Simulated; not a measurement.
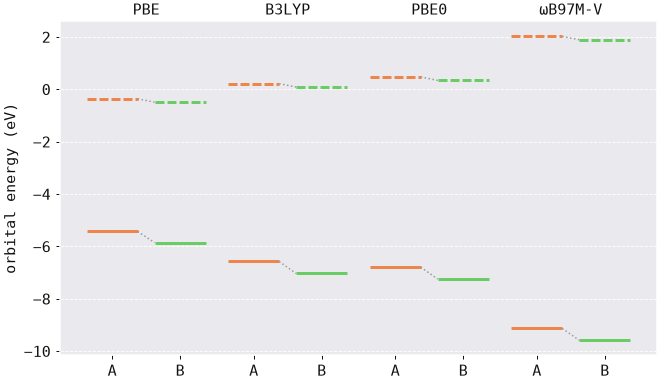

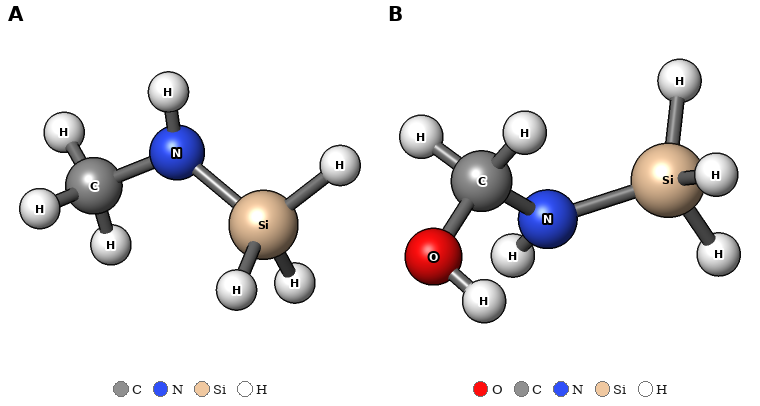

One change: A, CH₇NSi (SMILES CN[SiH3]), becomes B, CH₇NOSi (SMILES OCN[SiH3]). H on C is replaced by OH. HOMO (solid) and LUMO (dashed) computed in def2-TZVPP at PBE0-D4/def2-TZVP geometries, both minima by their frequencies, gas phase. Empty levels above zero depend strongly on the basis.

Q: What does the change do to HOMO and LUMO?

A: PBE: the HOMO falls by 0.43 eV, the LUMO falls by 0.13 eV, and the separation goes from 5.07 to 5.36 eV. B3LYP: the HOMO falls by 0.46 eV, the LUMO falls by 0.13 eV, and the separation goes from 6.79 to 7.12 eV. PBE0: the HOMO falls by 0.45 eV, the LUMO falls by 0.13 eV, and the separation goes from 7.27 to 7.59 eV. ωB97M-V: the HOMO falls by 0.46 eV, the LUMO falls by 0.13 eV, and the separation goes from 11.15 to 11.48 eV.

Q: Do the functionals agree on the effect?

A: They agree on the direction for both levels; the HOMO shift lies between −0.46 and −0.43 eV and the LUMO shift between −0.13 and −0.13 eV, while the separations themselves differ by up to 6.1 eV between functionals.

Known limits of this run: one conformer of each flexible molecule.
